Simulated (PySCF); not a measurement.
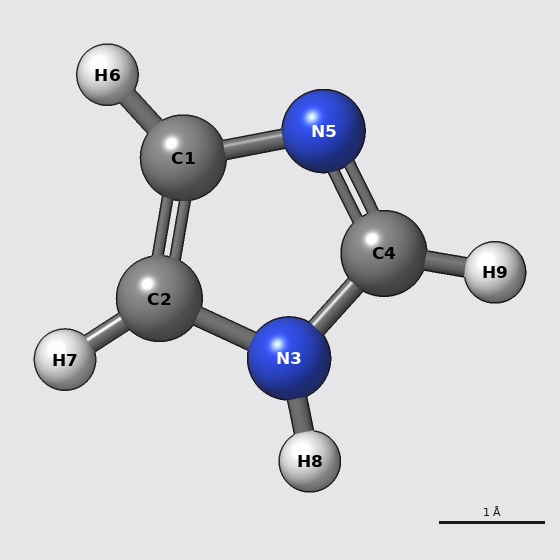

Orthographic view with a scale bar. The computed structure is the end point of a PBE0-D3(BJ)/def2-TZVP optimisation. No frequency run is at hand to confirm it as a minimum.

Reconstruct the coordinates (Å) as seen: x to the right, y up, z towards the viewer, origin at the mean of the atomic positions.

```xyz
9
C3H4N2
C   -0.71   1.01  -0.04
C   -0.94  -0.34  -0.05
N    0.30  -0.91   0.02
C    1.21   0.09   0.06
N    0.63   1.26   0.03
H   -1.44   1.80  -0.08
H   -1.84  -0.92  -0.10
H    0.50  -1.90   0.03
H    2.27  -0.09   0.12
```

Run time: the PBE0-D3(BJ)/def2-TZVP geometry optimisation behind this took 3 min of wall time on one thread of Arm Neoverse N1. Shared host.
